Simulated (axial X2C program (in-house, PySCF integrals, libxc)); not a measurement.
**SnV: relativistic diatomic calculation**

- system: SnV, single determinant with M_S = 5/2 and |Λ| = 0.
- method: M06, spin-free X2C-1e, Sn dyall-cv3z, V dyall-cv3z (cores contracted) (axial X2C program (in-house, PySCF integrals, libxc))

## Log
```
spin-free X2C-1e  M06
basis functions 245  fitting functions 1290  grid points 5803
iter        total energy     max residual
   1      -7125.884455307     1.78e-01
   2      -7125.893807859     1.18e-01
   3      -7125.898672367     3.52e-02
   4      -7125.900324363     5.09e-02
   5      -7125.901595683     1.46e-02
   6      -7125.901799158     3.69e-03
   7      -7125.901874398     3.80e-03
   8      -7125.901882279     3.62e-04
   9      -7125.901883730     1.78e-04
  10      -7125.901883872     8.33e-05
  11      -7125.901883950     4.21e-05
  12      -7125.901883966     1.11e-05
  13      -7125.901883970     8.80e-06
converged
one-electron -10258.04430732  Coulomb 3113.45214882  exact exchange -56.29917830  xc functional -156.22399419  nuclear repulsion 231.21344702
```

## The points of the curve

| R (Å) | E (hartree) | dipole (D; origin at the first atom, positive when the second is positive) | highest filled (eV) | lowest empty (eV) |
| --- | --- | --- | --- | --- |
| 2.474 | −7125.898437 | 1.12 | −4.89 | −2.98 |
| 2.553 | −7125.901293 | 1.16 | −4.92 | −2.93 |
| 2.632 | −7125.901884 | 1.19 | −4.95 | −2.89 |
| 2.724 | −7125.900417 | 1.21 | −4.86 | −2.86 |
| 2.816 | −7125.897263 | 1.22 | −4.75 | −2.83 |

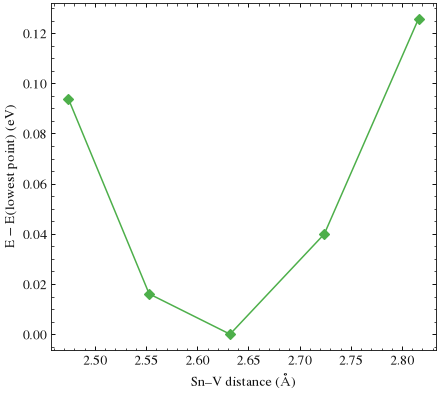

Fig. 1: Energy at 5 bond lengths, for one set of occupations held fixed; the line joins the points. A polynomial of degree 3 through 5 points gives rₑ = 2.616 Å, ωₑ = 245.5 cm⁻¹ and Bₑ = 0.06889 cm⁻¹. The minimum lies 2.06 eV below Sn + V, each computed as one determinant at the same level.

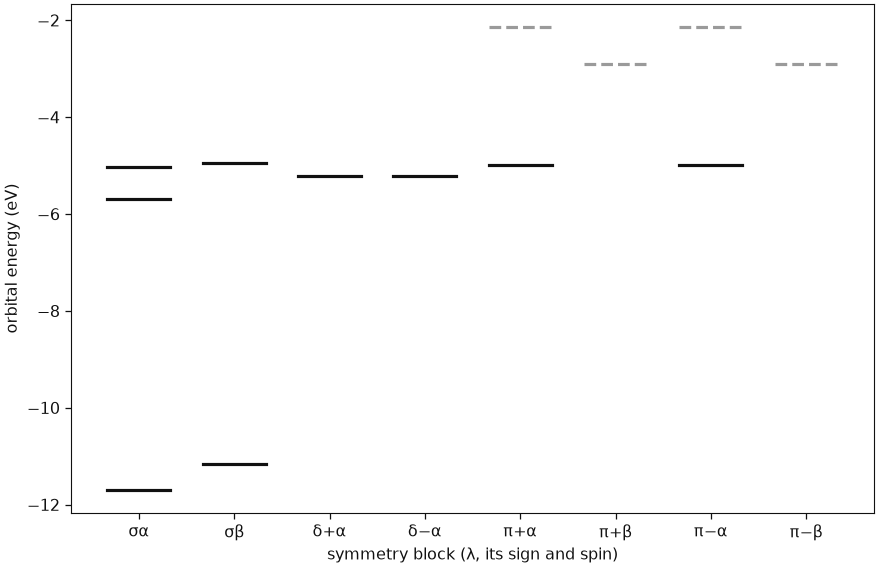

Fig. 2: Orbital energies near the frontier at 2.63 Å, filled (solid) and empty (dashed); a label such as π−α means λ = −1 and α spin. The highest filled orbital (σβ; 51 % Sn p, 41 % V s) lies at −4.95 eV, the lowest empty one (π−β; 74 % Sn p, 12 % V p) at −2.89 eV.

## Input file
```
{"zs": [50, 23], "q": 0, "bas": ["dyall-cv3z", "dyall-cv3z"], "levels": ["PBE0", "HF", "M06"], "cc": true, "r0": 2.74, "thr": -1.0, "nmax": 90, "npts": 10, "nst": 2, "ntry": 6}
```

The line is the task of a batch: nuclear charges, charge, bases, the levels to run, a first guess of the distance and further settings. This report covers M06 without spin-orbit coupling. The log is that of the reference distance 2.632 Å.

Launched within a batch (the task file carries these settings):
```bash
python <driver script> task.json out
```

## Key numbers

| quantity | value |
| --- | --- |
| outcome | converged |
| bond length rₑ | 2.616 Å |
| ωₑ | 245.5 cm⁻¹ |
| energy at the minimum | −7125.90192 hartree |
| depth below the fragments | 2.06 eV |
| largest ⟨S²⟩ along the curve | 8.77 |
| hardware | 1 thread of Arm Neoverse V1, 24 GiB of memory available, shared host |
| wall time | 18 s |
| peak memory | 0.69 GiB |

## Remarks

Limits: 5 of the 10 points asked for were kept.
